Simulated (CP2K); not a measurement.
# Chlorocyclopropane: bond lengths and angles

Chlorocyclopropane (C₃H₅Cl), its geometry optimised with PBE in CP2K. Hydrogen atoms carry no label.

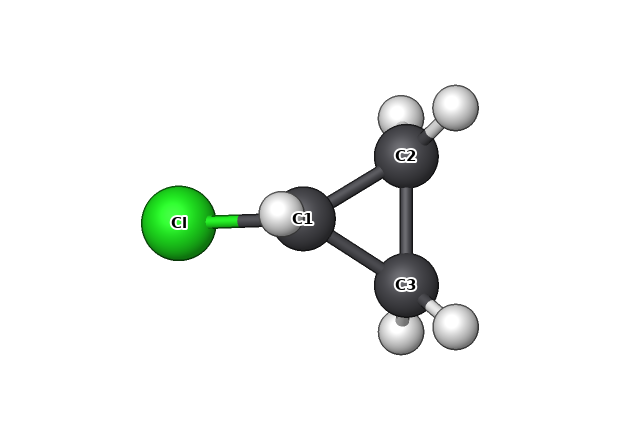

The atoms other than hydrogen don't lie in one plane. Among the bonds without hydrogen the shortest is a C–C bond with 1.503 Å, the longest a Cl–C bond with 1.774 Å.

| bond | length (Å) |
| --- | --- |
| Cl–C1 | 1.774 |
| C1–C2 | 1.503 |
| C1–C3 | 1.503 |
| C2–C3 | 1.520 |

| angle | degrees |
| --- | --- |
| Cl–C1–C2 | 119.5 |
| Cl–C1–C3 | 119.5 |
| C2–C1–C3 | 60.7 |
| C1–C2–C3 | 59.7 |
| C1–C3–C2 | 59.6 |

Measured cost: 51 s on 2 threads of Arm Neoverse V2, shared host (CP2K, relaxation, PBE, C3H5Cl, 9 atoms, basis TZV2P-MOLOPT).
